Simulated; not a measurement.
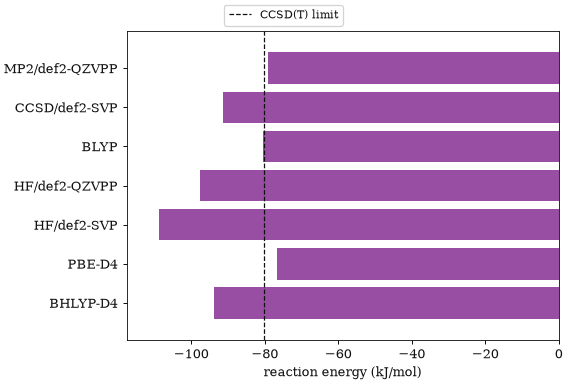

Electronic reaction energy of CH₃BiF₂O (C[O][Bi]([F])[F]) + C₂H₆BCl (CB(C)Cl) → CH₃BiClFO (C[O][Bi]([F])[Cl]) + C₂H₆BF (CB(C)F) (SMILES in brackets) at several levels (functionals in def2-TZVPP unless a basis is named), isolated molecules at PBE0-D4 triple-zeta geometries, minima by their frequencies, no zero-point or thermal terms. The line is frozen-core CCSD(T) at the basis limit (MP2 extrapolated from triple and quadruple zeta, plus CCSD(T) less MP2 in a smaller set). No dispersion term is added to BLYP. The distance of MP2/def2-QZVPP, CCSD/def2-SVP and HF/def2-SVP to the limit includes basis error. Core potentials past Kr.

What range do the values span, the line included?

Answer. From −108.9 kJ/mol (HF/def2-SVP) to −76.8 kJ/mol (PBE-D4).

What do zero-point energy and temperature add?

Answer. Zero-point change 1.8 kJ/mol; at 298.15 K and 1 bar the CCSD(T) limit plus thermal terms gives an enthalpy of reaction of −78.1 and a free energy of −78.3 kJ/mol (harmonic PBE0-D4 modes, ideal gas).

Known limits of this run: outer-core shells are correlated without core-valence functions, which makes the correlated values less sure; spin-orbit coupling is left out, and with Bi it can shift these values; one conformer of each flexible molecule.
